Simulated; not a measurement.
# I on the Rh(100) surface

I atoms on one face of a Rh(100) slab of four planes, one for every nine atoms of the outermost plane. The atoms were relaxed with PBEsol. Deeper planes are drawn paler.

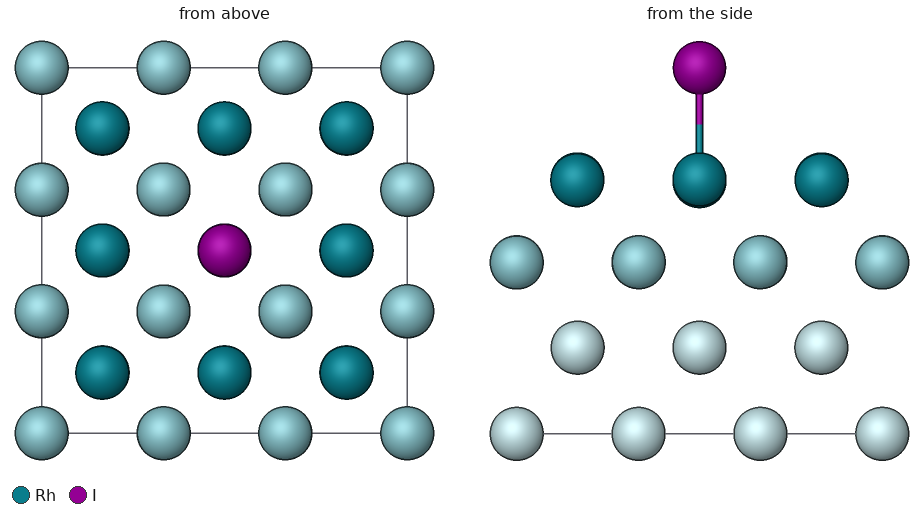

Each I sits on top of one atom, 2.47 Å above the outermost plane of Rh, with I–Rh distances of 2.50 Å. Whether another site would be lower in energy isn't told by this run.

Run time: 19 min on 4 threads of Arm Neoverse V1, shared host (relaxation of atoms, PBEsol, Rh36I, 37 atoms, k-mesh 4×4×1, cutoff 420 eV).
